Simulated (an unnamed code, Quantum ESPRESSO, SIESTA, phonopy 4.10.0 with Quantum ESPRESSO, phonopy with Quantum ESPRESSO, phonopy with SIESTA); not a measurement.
# Na3SBr (Pm-3m): zone-centre modes from displaced atoms

Wanted: relaxed cell and Γ modes of Na3SBr (Pm-3m), from more than one program.

Main program and level: Quantum ESPRESSO 7.5; DFT PBE, scalar-relativistic, plane waves, JTH PAW pseudopotentials (first level).

The structure was built from a prototype and need not be the compound's stable phase.

## Step 1: Starting point

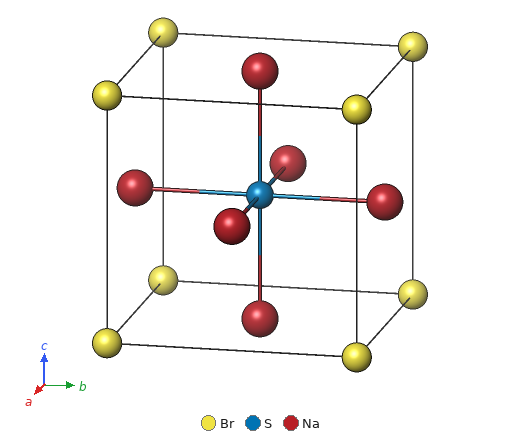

Start, viewed slightly off an axis; bromine yellow, sulfur blue, sodium red. Some periodic images of atoms are drawn too.

## Step 2: A probe with smearing

A cheap run with smearing and empty bands tells whether the crystal has a gap, which sets the smearing width and the k meshes later on.

This step: DFT PBE, scalar-relativistic, plane waves, PAW; PAW set soft_1 (unnamed code).

input.yaml

```yaml
crystal:
  lattice:
    - [5.8344, 0.0, 0.0]
    - [0.0, 5.8344, 0.0]
    - [0.0, 0.0, 5.8344]
  atoms:
    - { symbol: Br, position: [0.0, 0.0, 0.0] }
    - { symbol: S, position: [0.5, 0.5, 0.5] }
    - { symbol: Na, position: [0.5, 0.5, 0.0] }
    - { symbol: Na, position: [0.5, 0.0, 0.5] }
    - { symbol: Na, position: [0.0, 0.5, 0.5] }
kpoints:
  mp_grid: { grid: [4, 4, 4] }
hamiltonian:
  xc: pbe
  pseudopotentials: { kind: paw, paw: { folder: soft_1 } }
scf:
  occupations: { method: gaussian, width: 0.1 }
output:
  forces: true
  stress: true
  eigenvalues: true
```

On the command line:

```console
$ dft run input.yaml --threads 4 --pin off --max-ram 9216MiB --backend cpu --events-out ev --progress --plain --runs-dir out
```

Numbers of over 12 decimals in the logs are rounded to 6 here.

Output:

```text
Engine: dft, aarch64-unknown-linux-gnu
Pseudopotentials: kind: paw
Pseudopotential: Br, paw, valence charge 7, recommended cutoff 420 eV (normal), soft_1/Br.paw
Pseudopotential: S, paw, valence charge 6, recommended cutoff 420 eV (normal), soft_1/S.paw
Pseudopotential: Na, paw, valence charge 9, recommended cutoff 420 eV (normal), soft_1/Na.paw
Functional definition: PBE
  parameter kappa = 0.804
  parameter beta = 0.066725
  exchange = pbe_x(kappa = kappa, mu = beta*pi^2/3)
  correlation = pbe_c(beta = beta)
Crystal: 5 atoms, lattice volume = 198.604 Å³
Basis set: ecut = 420 eV, 3887 PW (Γ), exchange–correlation on 80×80×80 points (8 copies of the dense FFT grid, shifted against one another)
Bands: 25, of which v1, the nominal top of the filled ones, is band 20 counted from 1 (19 counted from 0)
Symmetry: 48 space group operations
Space group: Pm-3m (ITA 221), of the structure as read, at distance tolerance 5.8e-5 Å
[...]
Σ components = -8149.730905   (vs F -8149.730905, Δ=0.00e0)
--- Forces (eV/Å), atoms counted from 1 ---
  atom   1  Br    -0.00000000    -0.00000000    -0.00000000
  atom   2  S      0.00000000    -0.00000000     0.00000000
  atom   3  Na    -0.00000000     0.00000000     0.00000000
  atom   4  Na     0.00000000    -0.00000000     0.00000000
  atom   5  Na     0.00000000    -0.00000000     0.00000000
  max |Σ_I F_I| component: 7.56e-29 eV/Å
--- Stress (GPa, compression-positive) ---
       -3.095068       0.000000       0.000000
        0.000000      -3.095068       0.000000
        0.000000       0.000000      -3.095068
  P = ⅓ Tr σ = -3.0951 GPa (-30.951 kbar)
--- Band table (eV; the first three rows and the last of 10) ---
  k-point 0: bands = [... 16 lower, -1.3726, -0.5618, -0.5618, -0.5618, 1.4965, 4.1683, 4.1683, 6.9216]
  k-point 1: bands = [... 16 lower, -1.3298, -0.8499, -0.6006, -0.6006, 2.1137, 4.2319, 4.4471, 6.4450]
  k-point 2: bands = [... 16 lower, -1.2811, -1.0776, -0.6455, -0.6455, 3.2050, 3.4521, 5.2080, 5.3503]
  k-point 9: bands = [... 16 lower, -1.4519, -0.9701, -0.9701, -0.9701, 4.7461, 4.7461, 4.7461, 5.0370]
[key lines of the parts left out:]
SCF converged after 9 iterations
Free energy (F): -8149.730905 eV
Fermi energy:    0.470017 eV
```

Elapsed: 3.9 s, on 4 threads of Arm Neoverse V1, shared host; peak memory 0.45 GiB; 3.8 s of CPU time.

Worked out from the results:

```yaml
pressure: -3.095 GPa
gap_on_the_k_mesh: 2.058 eV
volume_per_atom: 39.72 Å³
```

A gap of 2.1 eV opens on this mesh, so the crystal is taken as an insulator; the start stands at -3.1 GPa.

## Step 3: The level's own cell, Quantum ESPRESSO PBE

A level has its own equilibrium cell, which is sought here; levels that aren't relaxed below take the first one's cell. Plane waves with JTH PAW potentials: the basis doesn't move with the atoms and converges with the cutoff.

This step: DFT PBE, scalar-relativistic, plane waves, JTH PAW pseudopotentials (Quantum ESPRESSO 7.5).

relax.py

```python
import os
import numpy as np
from ase.io import read, write
from ase.calculators.espresso import Espresso, EspressoProfile
from ase.constraints import FixSymmetry
from ase.optimize import BFGS
from ase.filters import FrechetCellFilter

def calculator(label):
    return Espresso(profile=EspressoProfile(command='mpirun -n 4 pw.x -nk 4', pseudo_dir=os.path.abspath('pseudo')), directory=label,
                    pseudopotentials={'Br': 'Br.upf', 'S': 'S.upf', 'Na': 'Na.upf'}, kpts=(4, 4, 4),
                    input_data=dict(ecutwfc=68.0, ecutrho=340.0, occupations='smearing', smearing='gaussian', degauss=0.002, conv_thr=1e-10,
                                    mixing_beta=0.7, electron_maxstep=200, tprnfor=True, tstress=True))

atoms = read('POSCAR')
atoms.set_constraint(FixSymmetry(atoms, symprec=1e-3))
atoms.calc = calculator('relax')
opt = BFGS(FrechetCellFilter(atoms), trajectory='relax.traj')
if not opt.run(fmax=0.002, steps=80):
    raise RuntimeError('relaxation not converged')
print('cell', atoms.cell.cellpar().round(4), 'volume per atom', round(atoms.get_volume() / len(atoms), 4))
```

POSCAR

```
Br S  Na
 1.0000000000000000
     5.8343999999999996    0.0000000000000000    0.0000000000000000
     0.0000000000000000    5.8343999999999996    0.0000000000000000
     0.0000000000000000    0.0000000000000000    5.8343999999999996
 Br  S   Na 
   1   1   3
Direct
  0.0000000000000000  0.0000000000000000  0.0000000000000000
  0.5000000000000000  0.5000000000000000  0.5000000000000000
  0.5000000000000000  0.5000000000000000  0.0000000000000000
  0.5000000000000000  0.0000000000000000  0.5000000000000000
  0.0000000000000000  0.5000000000000000  0.5000000000000000
```

On the command line:

```console
$ python relax.py
```

Output:

```text
[clock times left out]
Step          Energy          fmax
BFGS:    0    -8147.148661        0.724331
BFGS:    1    -8147.173364        0.715462
BFGS:    2    -8147.551137        0.485787
BFGS:    3    -8147.761548        0.172005
BFGS:    4    -8147.788236        0.044715
BFGS:    5    -8147.788021        0.003139
BFGS:    6    -8147.788059        0.000027
cell [ 5.2804  5.2804  5.2804 90.     90.     90.    ] volume per atom 29.4463
```

Relaxation path:

```csv
step,energy less that of the first step (eV),volume (Å³)
1,0.0000,198.60
2,-0.0247,197.38
3,-0.4025,175.06
4,-0.6129,155.26
5,-0.6396,145.38
6,-0.6394,147.36
7,-0.6394,147.23
```

```csv
"conventional cell, symmetrised",before,after,change
a (Å),5.834,5.280,-9.5 %
b (Å),5.834,5.280,-9.5 %
c (Å),5.834,5.280,-9.5 %
volume (Å³/atom),39.72,29.45,-25.9 %
```

The relaxed structure:

```xyz
5
Lattice="5.2804 0.0000 0.0000 0.0000 5.2804 0.0000 0.0000 0.0000 5.2804" Properties=species:S:1:pos:R:3 pbc="T T T"
Br    0.0000    0.0000    0.0000
S     2.6402    2.6402    2.6402
Na    2.6402    2.6402    0.0000
Na    2.6402    0.0000    2.6402
Na    0.0000    2.6402    2.6402
```

Worked out from the results:

```
volume per atom : 29.45 Å³
```

The cutoff is raised for this step, since the stress converges more slowly than the forces and a low one would shrink the cell.

## Step 4: Forces on displaced atoms, Quantum ESPRESSO PBE (own cell)

At the zone centre all cells move alike, so single atoms of the unit cell are moved, by 0.02 Å along the few directions that symmetry leaves unlike.

forces.py

```python
import os
import numpy as np
from ase.io import read, write
from ase.calculators.espresso import Espresso, EspressoProfile
from glob import glob

def calculator(label):
    return Espresso(profile=EspressoProfile(command='mpirun -n 4 pw.x -nk 4', pseudo_dir=os.path.abspath('pseudo')), directory=label,
                    pseudopotentials={'Br': 'Br.upf', 'S': 'S.upf', 'Na': 'Na.upf'}, kpts=(4, 4, 4),
                    input_data=dict(ecutwfc=50.0, ecutrho=250.0, occupations='smearing', smearing='gaussian', degauss=0.002, conv_thr=1e-10,
                                    mixing_beta=0.7, electron_maxstep=200, tprnfor=True, tstress=False))

forces = []
for name in sorted(glob('POSCAR-*')):
    atoms = read(name, format='vasp')
    atoms.calc = calculator(name.replace('POSCAR', 'disp'))
    forces.append(atoms.get_forces())
    print(name, 'energy', round(atoms.get_potential_energy(), 6), 'eV  largest force', round(float(abs(forces[-1]).max()), 5), 'eV/A', flush=True)
np.save('forces.npy', np.array(forces))
```

POSCAR

```
Br S  Na
 1.0000000000000000
     5.2804033000000006    0.0000000000000000    0.0000000000000000
     0.0000000000000000    5.2804033000000006    0.0000000000000000
     0.0000000000000000    0.0000000000000000    5.2804033000000006
 Br  S   Na 
   1   1   3
Direct
  0.0000000000000000  0.0000000000000000  0.0000000000000000
  0.5000000000000000  0.5000000000000000  0.5000000000000000
  0.5000000000000000  0.5000000000000000  0.0000000000000000
  0.5000000000000000  0.0000000000000000  0.5000000000000000
  0.0000000000000000  0.5000000000000000  0.5000000000000000
```

displace.py

```python
import phonopy
from phonopy.interface.calculator import read_crystal_structure, write_supercells_with_displacements

cell, info = read_crystal_structure('POSCAR', interface_mode='vasp')
ph = phonopy.Phonopy(cell, supercell_matrix=[1, 1, 1], primitive_matrix='P')
ph.generate_displacements(distance=0.02)
write_supercells_with_displacements('vasp', ph.supercell, ph.supercells_with_displacements)
ph.save('phonopy_disp.yaml')
print(len(ph.supercells_with_displacements), 'displaced supercells of', len(ph.supercell), 'atoms')
```

On the command line:

```console
$ python displace.py
$ python forces.py
```

Output:

```text
POSCAR-001 energy -8147.650545 eV  largest force 0.01272 eV/A
POSCAR-002 energy -8147.649434 eV  largest force 0.11105 eV/A
POSCAR-003 energy -8147.649973 eV  largest force 0.08271 eV/A
```

The largest force components lie between 0.013 and 0.11 eV/Å. The forces are taken at 50 Ry, well under the cutoff of the relaxation, so they carry a larger basis error.

## Step 5: Force constants by phonopy, Quantum ESPRESSO PBE (own cell)

Forces over shifts give the constants, symmetry fills in the rest, and the drift of the forces is removed so that the acoustic modes vanish at Γ.

phonons.py

```python
import numpy as np
import phonopy

ph = phonopy.load('phonopy_disp.yaml', produce_fc=False, is_nac=False)
f = np.load('forces.npy')
ph.forces = f - f.mean(axis=1, keepdims=True)
ph.produce_force_constants()
ph.symmetrize_force_constants()
ph.run_qpoints([[0, 0, 0]])
print('THz', np.round(ph.qpoints.frequencies[0], 3))
ph.set_irreps([0, 0, 0], degeneracy_tolerance=0.05)
ph.show_irreps()
```

On the command line:

```console
$ python phonons.py
```

Output:

```text
THz [-1.921 -1.921 -1.921 -1.665 -1.665 -1.665 -0.    -0.     0.     3.492
  3.492  3.492  9.784  9.784  9.784]

-------------------------------
  Irreducible representations
-------------------------------
q-point: [0. 0. 0.]
Point group: m-3m
Point group at q-point: m-3m

Original rotation matrices:

     1         2         3         4         5         6
 --------  --------  --------  --------  --------  --------
  1  0  0  -1  0  0   0 -1  0   0  1  0  -1  0  0   1  0  0
  0  1  0   0 -1  0   1  0  0  -1  0  0   0 -1  0   0  1  0
  0  0  1   0  0 -1   0  0  1   0  0 -1   0  0  1   0  0 -1

     7         8         9        10        11        12
 --------  --------  --------  --------  --------  --------
  0  1  0   0 -1  0   1  0  0  -1  0  0   0 -1  0   0  1  0
 -1  0  0   1  0  0   0 -1  0   0  1  0  -1  0  0   1  0  0
  0  0  1   0  0 -1   0  0 -1   0  0  1   0  0 -1   0  0  1

    13        14        15        16        17        18
 --------  --------  --------  --------  --------  --------
 -1  0  0   1  0  0   0  1  0   0 -1  0   0  0  1   0  0 -1
  0  1  0   0 -1  0   1  0  0  -1  0  0   1  0  0  -1  0  0
  0  0 -1   0  0  1   0  0 -1   0  0  1   0  1  0   0 -1  0

    19        20        21        22        23        24
 --------  --------  --------  --------  --------  --------
  0  0  1   0  0 -1   0  0  1   0  0 -1   0  0  1   0  0 -1
  0 -1  0   0  1  0  -1  0  0   1  0  0   0  1  0   0 -1  0
  1  0  0  -1  0  0   0 -1  0   0  1  0  -1  0  0   1  0  0

    25        26        27        28        29        30
 --------  --------  --------  --------  --------  --------
  0  0 -1   0  0  1   0  0 -1   0  0  1   0  0 -1   0  0  1
  1  0  0  -1  0  0   0 -1  0   0  1  0  -1  0  0   1  0  0
  0 -1  0   0  1  0  -1  0  0   1  0  0   0  1  0   0 -1  0

    31        32        33        34        35        36
 --------  --------  --------  --------  --------  --------
  0  0 -1   0  0  1   0  1  0   0 -1  0   1  0  0  -1  0  0
[...]
37        38        39        40        41        42
 --------  --------  --------  --------  --------  --------
[...]
43        44        45        46        47        48
 --------  --------  --------  --------  --------  --------
[...]
Transformation matrix:

 1.000  0.000  0.000
 0.000  1.000  0.000
 0.000  0.000  1.000

Rotation matrices after transformation matrix:

     E         i        C4        S4       C4^2       sgh
 --------  --------  --------  --------  --------  --------
[...]
C4        S4       C4^2       sgh       C2        sgd
 --------  --------  --------  --------  --------  --------
[...]
C4^2       sgh       C2        sgd       C3        S6
 --------  --------  --------  --------  --------  --------
[...]
C2        sgd       C3        S6        C4        S4
 --------  --------  --------  --------  --------  --------
[...]
C3        S6        C2        sgd       C3        S6
 --------  --------  --------  --------  --------  --------
[...]
C4        S4        C3        S6        C4        S4
 --------  --------  --------  --------  --------  --------
[...]
0  1  0   0 -1  0   0  0  1   0  0 -1   0  0  1   0  0 -1
  1  0  0  -1  0  0   1  0  0  -1  0  0   0 -1  0   0  1  0

    C3        S6        C2        sgd       C3        S6
 --------  --------  --------  --------  --------  --------
  0 -1  0   0  1  0  -1  0  0   1  0  0   0 -1  0   0  1  0
  0  0  1   0  0 -1   0  0  1   0  0 -1   0  0 -1   0  0  1
 -1  0  0   1  0  0   0  1  0   0 -1  0   1  0  0  -1  0  0

    C2        sgd       C3        S6        C4        S4
 --------  --------  --------  --------  --------  --------
 -1  0  0   1  0  0   0  1  0   0 -1  0   1  0  0  -1  0  0
  0  0 -1   0  0  1   0  0 -1   0  0  1   0  0 -1   0  0  1
  0 -1  0   0  1  0  -1  0  0   1  0  0   0  1  0   0 -1  0

Character table:

  1 (  -1.921): T1u
    ( 3,   0.0) ( 3, 180.0) ( 1,   0.0) ( 1, 180.0) ( 1, 180.0) ( 1,   0.0)
    ( 1,   0.0) ( 1, 180.0) ( 1, 180.0) ( 1,   0.0) ( 1, 180.0) ( 1,   0.0)
    ( 1, 180.0) ( 1,   0.0) ( 1, 180.0) ( 1,   0.0) ( 0,   0.0) ( 0,   0.0)
    ( 1, 180.0) ( 1,   0.0) ( 0,   0.0) ( 0,   0.0) ( 1,   0.0) ( 1, 180.0)
    ( 0,   0.0) ( 0,   0.0) ( 1, 180.0) ( 1,   0.0) ( 0,   0.0) ( 0,   0.0)
    ( 1,   0.0) ( 1, 180.0) ( 0,   0.0) ( 0,   0.0) ( 1,   0.0) ( 1, 180.0)
    ( 0,   0.0) ( 0,   0.0) ( 1, 180.0) ( 1,   0.0) ( 0,   0.0) ( 0,   0.0)
    ( 1, 180.0) ( 1,   0.0) ( 0,   0.0) ( 0,   0.0) ( 1,   0.0) ( 1, 180.0)

  4 (  -1.665): T2u
    ( 3,   0.0) ( 3, 180.0) ( 1, 180.0) ( 1,   0.0) ( 1, 180.0) ( 1,   0.0)
    ( 1, 180.0) ( 1,   0.0) ( 1, 180.0) ( 1,   0.0) ( 1,   0.0) ( 1, 180.0)
    ( 1, 180.0) ( 1,   0.0) ( 1,   0.0) ( 1, 180.0) ( 0,   0.0) ( 0,   0.0)
    ( 1,   0.0) ( 1, 180.0) ( 0,   0.0) ( 0,   0.0) ( 1, 180.0) ( 1,   0.0)
    ( 0,   0.0) ( 0,   0.0) ( 1,   0.0) ( 1, 180.0) ( 0,   0.0) ( 0,   0.0)
    ( 1, 180.0) ( 1,   0.0) ( 0,   0.0) ( 0,   0.0) ( 1, 180.0) ( 1,   0.0)
    ( 0,   0.0) ( 0,   0.0) ( 1,   0.0) ( 1, 180.0) ( 0,   0.0) ( 0,   0.0)
    ( 1,   0.0) ( 1, 180.0) ( 0,   0.0) ( 0,   0.0) ( 1, 180.0) ( 1,   0.0)

  7 (  -0.000): T1u
[...]
10 (   3.492): T1u
[...]
13 (   9.784): T1u
    ( 3,   0.0) ( 3, 180.0) ( 1,   0.0) ( 1, 180.0) ( 1, 180.0) ( 1,   0.0)
    ( 1,   0.0) ( 1, 180.0) ( 1, 180.0) ( 1,   0.0) ( 1, 180.0) ( 1,   0.0)
    ( 1, 180.0) ( 1,   0.0) ( 1, 180.0) ( 1,   0.0) ( 0,   0.0) ( 0,   0.0)
    ( 1, 180.0) ( 1,   0.0) ( 0,   0.0) ( 0,   0.0) ( 1,   0.0) ( 1, 180.0)
    ( 0,   0.0) ( 0,   0.0) ( 1, 180.0) ( 1,   0.0) ( 0,   0.0) ( 0,   0.0)
    ( 1,   0.0) ( 1, 180.0) ( 0,   0.0) ( 0,   0.0) ( 1,   0.0) ( 1, 180.0)
    ( 0,   0.0) ( 0,   0.0) ( 1, 180.0) ( 1,   0.0) ( 0,   0.0) ( 0,   0.0)
    ( 1, 180.0) ( 1,   0.0) ( 0,   0.0) ( 0,   0.0) ( 1,   0.0) ( 1, 180.0)
```

Worked out from the results:

```
highest optical zone-centre mode (no LO-TO term) : 326.4 cm⁻¹
lowest optical zone-centre mode                  : -64.07 cm⁻¹
```

No LO-TO term; unit eigenvectors of the mass-weighted matrix. Modes at Γ, with each element's share of the kinetic energy (negative means imaginary):

```csv
mode,frequency (cm⁻¹),symmetry,Br %,S %,Na %
1,-64.1,T1u,44,1,56
2,-64.1,T1u,44,1,56
3,-64.1,T1u,44,1,56
4,-55.5,T2u,0,0,100
5,-55.5,T2u,0,0,100
6,-55.5,T2u,0,0,100
7,0.0,T1u,44,18,38
8,0.0,T1u,44,18,38
9,0.0,T1u,44,18,38
10,116.5,T1u,12,43,45
11,116.5,T1u,12,43,45
12,116.5,T1u,12,43,45
13,326.4,T1u,0,39,61
14,326.4,T1u,0,39,61
15,326.4,T1u,0,39,61
```

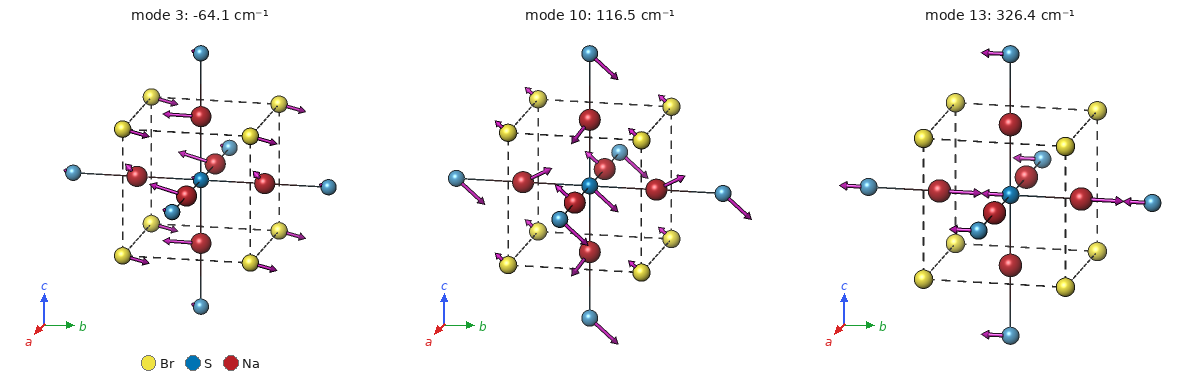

Displacement patterns of modes 3, 10 and 13 at Γ; arrows are exaggerated. Some periodic images of atoms are drawn too.

The lowest optical mode at Γ is imaginary, 64i cm⁻¹.

## Step 6: Relaxing the cell, SIESTA PBE DZP

A level has its own equilibrium cell, which is sought here; levels that aren't relaxed below take the first one's cell. Strictly confined atomic orbitals (DZP) keep the basis small; forces then carry an error of the basis and a ripple from the real-space grid.

This step: DFT PBE, numerical atomic orbitals (DZP), PseudoDojo norm-conserving pseudopotentials converted to PSML (SIESTA 5.4.2).

relax.py

```python
import os
import numpy as np
from ase.io import read, write
from ase.units import Rydberg
from ase.calculators.siesta import Siesta
from ase.calculators.siesta.parameters import Species
from ase.constraints import FixSymmetry
from ase.optimize import BFGS
from ase.filters import FrechetCellFilter

def calculator(label):
    return Siesta(label='siesta', directory=label, command='mpirun -n 4 siesta < PREFIX.fdf > PREFIX.out', xc='PBE', basis_set='DZP',
                  energy_shift=0.01 * Rydberg, mesh_cutoff=800 * Rydberg, spin='non-polarized', pseudo_path=os.path.abspath('pseudo'), symlink_pseudos=True,
                  species=[Species(symbol=e, basis_set='DZP', pseudopotential=e + '.psml') for e in ['Br', 'S', 'Na']],
                  fdf_arguments={'kgrid.MonkhorstPack': ['4 0 0 0.0', '0 4 0 0.0', '0 0 4 0.0'], 'SCF.DM.Tolerance': 1e-6, 'MaxSCFIterations': 200, 'SCF.MustConverge': True,
                                 'ElectronicTemperature': '0.01 eV', 'SCF.Mixer.Weight': 0.2, 'SCF.Mixer.History': 8, 'Diag.ParallelOverK': True,
                                 'Grid.CellSampling': ['0.5 0.5 0.0', '0.5 0.0 0.5', '0.0 0.5 0.5']})

atoms = read('POSCAR')
atoms.set_constraint(FixSymmetry(atoms, symprec=1e-3))
atoms.calc = calculator('relax')
opt = BFGS(FrechetCellFilter(atoms), trajectory='relax.traj')
if not opt.run(fmax=0.002, steps=80):
    raise RuntimeError('relaxation not converged')
print('cell', atoms.cell.cellpar().round(4), 'volume per atom', round(atoms.get_volume() / len(atoms), 4))
```

POSCAR is that of step 4.

On the command line:

```console
$ python relax.py
```

Output:

```text
[clock times left out]
Step          Energy          fmax
BFGS:    0    -4463.407452        0.178986
BFGS:    1    -4463.408801        0.172746
BFGS:    2    -4463.426565        0.007865
BFGS:    3    -4463.426596        0.000137
cell [ 5.2067  5.2067  5.2067 90.     90.     90.    ] volume per atom 28.2308
```

The steps of the relaxation:

```csv
step,energy less that of the first step (eV),volume (Å³)
1,0.0000,147.23
2,-0.0013,147.01
3,-0.0191,140.89
4,-0.0191,141.15
```

```csv
"conventional cell, symmetrised",before,after,change
a (Å),5.280,5.207,-1.4 %
b (Å),5.280,5.207,-1.4 %
c (Å),5.280,5.207,-1.4 %
volume (Å³/atom),29.45,28.23,-4.1 %
```

Final coordinates:

```xyz
5
Lattice="5.2067 0.0000 0.0000 0.0000 5.2067 0.0000 0.0000 0.0000 5.2067" Properties=species:S:1:pos:R:3 pbc="T T T"
Br    0.0000    0.0000    0.0000
S     2.6034    2.6034    2.6034
Na    2.6034    2.6034    0.0000
Na    2.6034    0.0000    2.6034
Na    0.0000    2.6034    2.6034
```

Numbers from this step:

```yaml
volume_per_atom: 28.23 Å³
```

Its volume is 4.1 % below that of the first level, more than one functional should allow: the basis or the potentials of one of the two are at fault.

(Part 1 of 3 ends here.)

[Host names and launcher messages were left out of these logs when they were recorded.]

[Logs are printed without paths, hosts, clocks, repeated set-up lines and the standing remarks that a program may print on its own settings, such as how far it seeks lower states.]

[Hosts, paths, dates, database ids (printed as entryN), source tags and the programs' standing remarks are cut or masked in the printed files.]
